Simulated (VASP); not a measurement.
# Sb2Se3 (Antimonselite): structure and properties in VASP, part 2 of 5

Aim: relax Sb2Se3 (Antimonselite) with LDA, compute its properties on that cell and hold them against experiment. The start is a cell from a database of measured crystal structures.

VASP 6.6.1, plane waves and PAW; the level of theory is named at each step.

So far: Set-up; Full relaxation (LDA).

### 2. Full relaxation (LDA) (continued)

Level of this step: LDA; plane waves and PAW (Sb, Se) (VASP).

Relaxation path (22 of 26):

```csv
step,energy less that of the first step (eV),largest force (eV/Å),pressure (GPa),volume (Å³)
1,0.0000,0.1866,-1.65,547.58
2,-0.1121,0.4465,0.78,525.47
3,-0.1169,0.4026,0.34,529.06
5,-0.2184,0.2185,-0.01,520.68
6,-0.2502,0.1289,-0.14,519.00
7,-0.2557,0.1592,-0.21,517.95
8,-0.2693,0.0965,0.20,513.96
9,-0.2699,0.1030,0.31,512.96
11,-0.2756,0.0744,-0.04,514.44
12,-0.2785,0.0484,-0.04,514.24
13,-0.2808,0.0675,-0.03,513.79
14,-0.2828,0.0511,0.05,512.94
15,-0.2833,0.0422,0.14,512.13
16,-0.2844,0.0337,-0.06,513.15
18,-0.2851,0.0343,-0.02,512.73
19,-0.2854,0.0406,0.02,512.26
20,-0.2860,0.0260,0.00,512.21
21,-0.2864,0.0266,-0.04,512.10
22,-0.2866,0.0181,0.05,511.43
24,-0.2869,0.0160,0.03,511.65
25,-0.2870,0.0146,0.00,511.83
26,-0.2871,0.0085,0.00,511.85
```

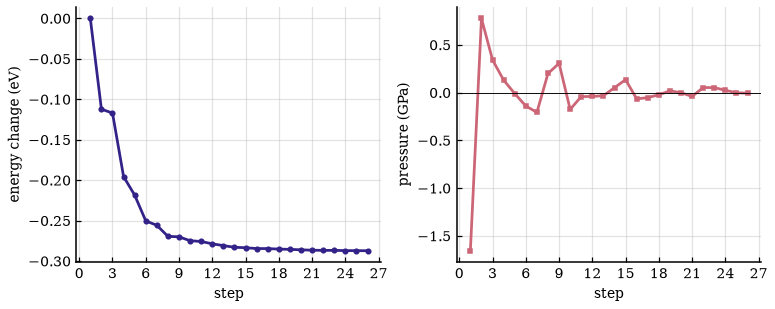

Energy and pressure along the relaxation.

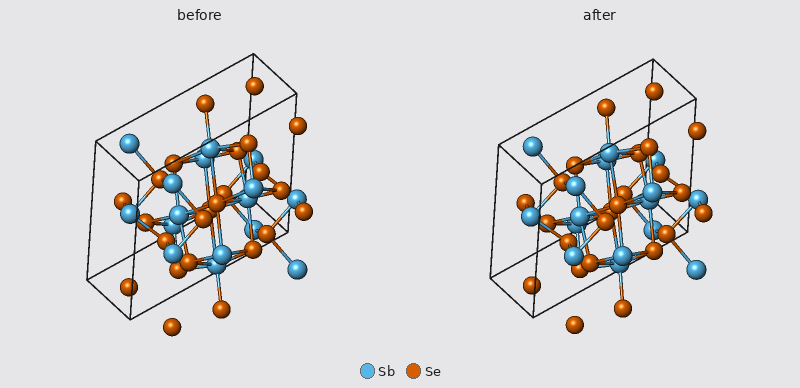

Before and after, at one scale. Bonds to atoms that aren't drawn are left out.

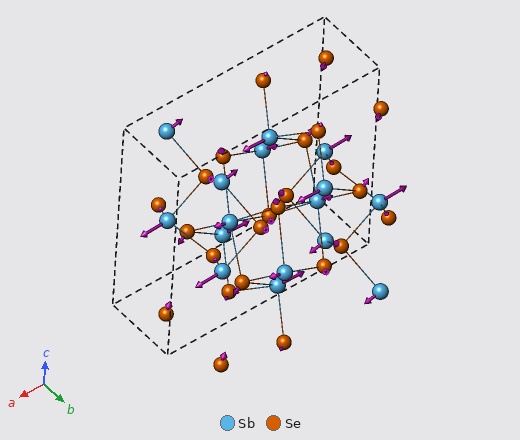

Displacements in the relaxation, exaggerated, measured against the changing cell; the longest in the cell stands for 0.13 Å. Bonds to atoms that aren't drawn are left out. 1×2×1 cells are drawn.

```csv
"conventional cell, symmetrised",before,after,change
a (Å),11.794,11.552,-2.1 %
b (Å),3.986,3.958,-0.7 %
c (Å),11.648,11.195,-3.9 %
volume (Å³/atom),27.38,25.59,-6.5 %
```

The atoms that moved most (Å, as changes of fractional coordinates times the final cell):

```csv
atom,dx,dy,dz,length
Sb3,-0.134,0.000,0.007,0.134
Sb4,0.134,0.000,0.007,0.134
Sb1,-0.134,0.000,-0.007,0.134
Sb2,0.134,0.000,-0.007,0.134
Sb5,0.067,0.000,0.017,0.069
Sb7,0.067,0.000,-0.017,0.069
Sb6,-0.067,0.000,0.017,0.069
Sb8,-0.067,0.000,-0.017,0.069
```

Final coordinates:

```xyz
20
Lattice="11.5515 0.0000 0.0000 0.0000 3.9580 0.0000 0.0000 0.0000 11.1951" Properties=species:S:1:pos:R:3 pbc="T T T"
Sb    5.9932    0.9895    1.9199
Sb   11.3341    2.9685    7.5175
Sb    0.2174    0.9895    3.6776
Sb    5.5584    2.9685    9.2752
Sb    7.5463    2.9685    5.1717
Sb    9.7810    0.9895   10.7693
Sb    1.7706    2.9685    0.4258
Sb    4.0052    0.9895    6.0234
Se    7.2731    2.9685    0.5973
Se   10.0542    0.9895    6.1948
Se    1.4973    2.9685    5.0003
Se    4.2784    0.9895   10.5978
Se    8.2814    0.9895    3.3787
Se    9.0459    2.9685    8.9763
Se    2.5056    0.9895    2.2188
Se    3.2701    2.9685    7.8164
Se    5.1431    2.9685    4.1092
Se    0.6327    0.9895    9.7068
Se   10.9188    2.9685    1.4884
Se    6.4084    0.9895    7.0859
```

Numbers from this step:

```yaml
electrons: 112
bands: 76
irreducible_k_points: 16
symmetry_operations: 8
free_energy_toten: -93.3889 eV
fermi_energy: 5.513 eV
pressure: -0.004057 GPa
metallic: no
valence_top_at_k: 0.5, 0, 0
conduction_bottom_at_k: 0, 0, 0
least_direct_gap_at_k: 0, 0, 0
scf_cycles_over_all_ionic_steps: 171
gap_on_the_k_mesh: 0.8841 eV
least_direct_gap_on_the_k_mesh: 0.9651 eV
```

It ends with a largest force of 0.008 eV/Å and a pressure of 0.00 GPa. The volume lies -6.5 % from that of the database's start, which holds the thermal and zero-point expansion of its experiment. LDA is known to overbind.

### 3. Second relaxation

A relaxation keeps the plane waves of the cell it began with, so it is repeated from the new cell, on a basis made for it.

The input, INCAR:

```
SYSTEM = Sb2Se3
PREC = Accurate
ENCUT = 400
EDIFF = 1E-06
NELM = 100
ISMEAR = 0
SIGMA = 0.05
LREAL = .FALSE.
ALGO = Normal
GGA = CA
NBANDS = 76
LORBIT = 11
LWAVE = .FALSE.
LCHARG = .FALSE.
KPAR = 2
NCORE = 4
IBRION = 2
NSW = 60
ISIF = 3
EDIFFG = -0.01
```

The input, POSCAR:

```
Sb2Se3
1.0
   11.5515125344      0.0000000000      0.0000000000
    0.0000000000      3.9579715631      0.0000000000
    0.0000000000      0.0000000000     11.1951078530
Sb Se
8 12
Direct
    0.5188205655      0.2500000000      0.1714973226
    0.9811794345      0.7500000000      0.6714973226
    0.0188205655      0.2500000000      0.3285026774
    0.4811794345      0.7500000000      0.8285026774
    0.6532748097      0.7500000000      0.4619613604
    0.8467251903      0.2500000000      0.9619613604
    0.1532748097      0.7500000000      0.0380386396
    0.3467251903      0.2500000000      0.5380386396
    0.6296203573      0.7500000000      0.0533504996
    0.8703796427      0.2500000000      0.5533504996
    0.1296203573      0.7500000000      0.4466495004
    0.3703796427      0.2500000000      0.9466495004
    0.7169088604      0.2500000000      0.3018035422
    0.7830911396      0.7500000000      0.8018035422
    0.2169088604      0.2500000000      0.1981964578
    0.2830911396      0.7500000000      0.6981964578
    0.4452285655      0.7500000000      0.3670532708
    0.0547714345      0.2500000000      0.8670532708
    0.9452285655      0.7500000000      0.1329467292
    0.5547714345      0.2500000000      0.6329467292
```

The input, KPOINTS:

```
Automatic mesh
0
Gamma
2 6 2
0 0 0
```

PAW data sets: Sb and Se (LDA family, release 64).

On the command line:

```
> mpirun -np 8 vasp_std
```

Log:

```text
[banner, memory and clock lines left out]
running    8 mpi-ranks, on    1 nodes
 distrk:  each k-point on    4 cores,    2 groups
 distr:  one band on    4 cores,    1 groups

 POSCAR found type information on POSCAR SbSe
 POSCAR found :  2 types and      20 ions
 [... a notice as in an earlier step ...]

 LDA part: xc-table for (Slater(with rela. corr.)+CA(PZ))
 , standard interpolation
 POSCAR, INCAR and KPOINTS ok, starting setup
 FFT: planning ... GRIDC
 FFT: planning ... GRID_SOFT
 FFT: planning ... GRID
 WAVECAR not read
 entering main loop
       N       E                     dE             d eps       ncg     rms          rms(c)
DAV:   1     0.597151439551E+03    0.59715E+03   -0.35531E+04  2432   0.996E+02
DAV:   2    -0.264741474936E+02   -0.62363E+03   -0.59114E+03  2944   0.192E+02
DAV:   3    -0.938976310864E+02   -0.67423E+02   -0.65779E+02  2944   0.702E+01
DAV:   4    -0.955991540582E+02   -0.17015E+01   -0.16797E+01  2992   0.114E+01
DAV:   5    -0.956477813178E+02   -0.48627E-01   -0.48516E-01  3076   0.179E+00    0.130E+01
DAV:   6    -0.934743412970E+02    0.21734E+01   -0.37296E+00  2732   0.513E+00    0.874E+00
DAV:   7    -0.934115263173E+02    0.62815E-01   -0.11968E+00  2856   0.258E+00    0.253E+00
DAV:   8    -0.933857998439E+02    0.25726E-01   -0.69841E-02  2888   0.801E-01    0.108E+00
DAV:   9    -0.933831037129E+02    0.26961E-02   -0.14071E-02  2880   0.378E-01    0.202E-01
DAV:  10    -0.933831226410E+02   -0.18928E-04   -0.13561E-03  2912   0.123E-01    0.860E-02
DAV:  11    -0.933831231899E+02   -0.54884E-06   -0.17597E-04  3104   0.375E-02    0.431E-02
DAV:  12    -0.933831304038E+02   -0.72139E-05   -0.31720E-05  2944   0.189E-02    0.148E-02
DAV:  13    -0.933831327632E+02   -0.23594E-05   -0.51878E-06  2688   0.806E-03    0.846E-03
DAV:  14    -0.933831325546E+02    0.20860E-06   -0.75674E-07  1548   0.281E-03
   1 F= -.93383133E+02 E0= -.93383133E+02  d E =-.933831E+02
 curvature:   0.00 expect dE= 0.000E+00 dE for cont linesearch  0.000E+00
 trial: gam= 0.00000 g(F)=  0.277E-04 g(S)=  0.843E-05 ort = 0.000E+00 (trialstep = 0.100E+01)
 search vector abs. value=  0.362E-04
 reached required accuracy - stopping structural energy minimisation
```

The job ended after 31 s (8 MPI ranks of Intel Xeon 6975P-C (Granite Rapids), shared host; peak memory 2 GiB; 3.8 min of CPU time).

From OUTCAR (step 3):

```text
  LATTYP: Found a simple orthorhombic cell.
 ALAT       =     3.9579715631
 B/A-ratio  =     2.8284962826
 C/A-ratio  =     2.9185435899

 Found     16 irreducible k-points:

   ENCUT  =  400.0 eV  29.40 Ry    5.42 a.u.  18.84  6.45 18.26*2*pi/ulx,y,z

   NELECT =     112.0000    total number of electrons

 E-fermi :   5.5213

 k-point     2 :       0.5000    0.0000    0.0000
  band No.  band energies     occupation
    ...
     52       4.6435      2.00000
     53       4.9989      2.00000
     54       4.9989      2.00000
     55       5.2686      2.00000
     56       5.2686      2.00000
     57       6.2997      0.00000
     58       6.2997      0.00000
     59       6.4787      0.00000
     60       6.4787      0.00000
     61       7.0314      0.00000
    ...

 k-point     3 :       0.0000    0.1667    0.0000
  band No.  band energies     occupation
    ...
     52       4.5877      2.00000
     53       4.7570      2.00000
     54       4.9145      2.00000
     55       5.0621      2.00000
     56       5.1117      2.00000
     57       6.1733      0.00000
     58       6.2816      0.00000
     59       6.8278      0.00000
     60       6.9713      0.00000
     61       7.2865      0.00000
    ...

  Total       -0.0138657     -0.0066266     -0.0570741      0.0000000      0.0000000      0.0000000
  in kB       -0.0434023     -0.0207424     -0.1786529      0.0000000      0.0000000      0.0000000
  external PRESSURE =      -0.0809325 kB  Pullay stress =       0.0000000 kB

  energy-cutoff  :      400.00
  volume of cell :      511.85
      direct lattice vectors                 reciprocal lattice vectors
    11.551512534  0.000000000  0.000000000     0.086568750  0.000000000  0.000000000
     0.000000000  3.957971563  0.000000000     0.000000000  0.252654670  0.000000000
     0.000000000  0.000000000 11.195107853     0.000000000  0.000000000  0.089324731

 POSITION                                       TOTAL-FORCE (eV/Angst)
 -----------------------------------------------------------------------------------
      5.99316      0.98949      1.91993         0.001736     -0.000000      0.001107
     11.33411      2.96848      7.51748        -0.001736      0.000000      0.001107
      0.21741      0.98949      3.67762         0.001736     -0.000000     -0.001107
      5.55835      2.96848      9.27518        -0.001736      0.000000     -0.001107
      7.54631      2.96848      5.17171        -0.002094      0.000000     -0.000491
      9.78096      0.98949     10.76926         0.002094      0.000000     -0.000491
      1.77056      2.96848      0.42585        -0.002094     -0.000000      0.000491
      4.00520      0.98949      6.02340         0.002094      0.000000      0.000491
      7.27307      2.96848      0.59726         0.000579      0.000000      0.005740
     10.05420      0.98949      6.19482        -0.000579      0.000000      0.005740
      1.49731      2.96848      5.00029         0.000579     -0.000000     -0.005740
      4.27845      0.98949     10.59784        -0.000579      0.000000     -0.005740
      8.28138      0.98949      3.37872        -0.002096      0.000000     -0.005122
      9.04589      2.96848      8.97628         0.002096      0.000000     -0.005122
      2.50563      0.98949      2.21883        -0.002096      0.000000      0.005122
      3.27013      2.96848      7.81638         0.002096     -0.000000      0.005122
      5.14306      2.96848      4.10920        -0.001225     -0.000000     -0.008334
      0.63269      0.98949      9.70675         0.001225     -0.000000     -0.008334
     10.91882      2.96848      1.48835        -0.001225      0.000000      0.008334
      6.40845      0.98949      7.08591         0.001225      0.000000      0.008334
 -----------------------------------------------------------------------------------
    total drift:                               -0.000000     -0.000000      0.000000

  FREE ENERGIE OF THE ION-ELECTRON SYSTEM (eV)
  ---------------------------------------------------
  free  energy   TOTEN  =       -93.3831325546 eV

  energy  without entropy=      -93.3831325546  energy(sigma->0) =      -93.38313255

 total charge
# of ion       s       p       d       tot
------------------------------------------
    1        1.306   0.948   0.069   2.323
    2        1.306   0.948   0.069   2.323
    3        1.306   0.948   0.069   2.323
    4        1.306   0.948   0.069   2.323
    5        1.300   0.958   0.068   2.326
    6        1.300   0.958   0.068   2.326
    7        1.300   0.958   0.068   2.326
    8        1.300   0.958   0.068   2.326
    9        1.490   2.290   0.031   3.811
   10        1.490   2.290   0.031   3.811
   11        1.490   2.290   0.031   3.811
   12        1.490   2.290   0.031   3.811
   13        1.494   2.279   0.033   3.805
   14        1.494   2.279   0.033   3.805
   15        1.494   2.279   0.033   3.805
   16        1.494   2.279   0.033   3.805
   17        1.490   2.289   0.032   3.811
   18        1.490   2.289   0.032   3.811
   19        1.490   2.289   0.032   3.811
   20        1.490   2.289   0.032   3.811
--------------------------------------------------
tot         28.320  35.054   0.931  64.306

[... 7 parts as in an earlier step ...]

[... 5 further parts left out ...]
```

CONTCAR:

```
Sb2Se3
   1.00000000000000
    11.5515125344000005    0.0000000000000000    0.0000000000000000
     0.0000000000000000    3.9579715631000001    0.0000000000000000
     0.0000000000000000    0.0000000000000000   11.1951078529999997
  Sb              Se
     8    12
Direct
     0.5188205655000004    0.2500000000000000    0.1714973225999969
     0.9811794344999996    0.7500000000000000    0.6714973225999969
     0.0188205655000004    0.2500000000000000    0.3285026774000031
     0.4811794344999996    0.7500000000000000    0.8285026774000031
     0.6532748097000010    0.7500000000000000    0.4619613603999966
     0.8467251902999990    0.2500000000000000    0.9619613603999966
     0.1532748097000010    0.7500000000000000    0.0380386396000034
     0.3467251902999990    0.2500000000000000    0.5380386396000034
     0.6296203572999985    0.7500000000000000    0.0533504996000005
     0.8703796427000015    0.2500000000000000    0.5533504996000005
     0.1296203572999985    0.7500000000000000    0.4466495003999995
     0.3703796427000015    0.2500000000000000    0.9466495003999995
     0.7169088603999967    0.2500000000000000    0.3018035421999983
     0.7830911396000033    0.7500000000000000    0.8018035421999983
     0.2169088603999967    0.2500000000000000    0.1981964578000017
     0.2830911396000033    0.7500000000000000    0.6981964578000017
     0.4452285655000026    0.7500000000000000    0.3670532707999996
     0.0547714344999974    0.2500000000000000    0.8670532707999996
     0.9452285655000026    0.7500000000000000    0.1329467292000004
     0.5547714344999974    0.2500000000000000    0.6329467292000004
```

Little changed from the start: no atom moved by 0.005 Å and no cell edge by 0.1 %.

This step gave:

* free energy (TOTEN): -93.3831 eV
* Fermi energy: 5.521 eV
* pressure: -0.008093 GPa
* SCF cycles over all ionic steps: 14

It ends with a largest force of 0.008 eV/Å and a pressure of -0.01 GPa. The volume moved by under 0.01 %: the run met its threshold at the first step.

[end of part 2 of 5]

[Lines on the potential files, build, host, timing and source positions are cut from VASP's logs without a mark.]

[Logs are printed without paths, hosts, clocks, repeated set-up lines and the standing remarks that a program may print on its own settings, such as how far it seeks lower states.]

[Hosts, paths, dates, database ids (printed as entryN), source tags and the programs' standing remarks are cut or masked in the printed files.]

[A measured line is paired with the nearest computed mode of its activity, which favours agreement.]

[In band tables of VASP the shares of atoms and orbitals are scaled to a sum of 1 inside the atoms' spheres.]
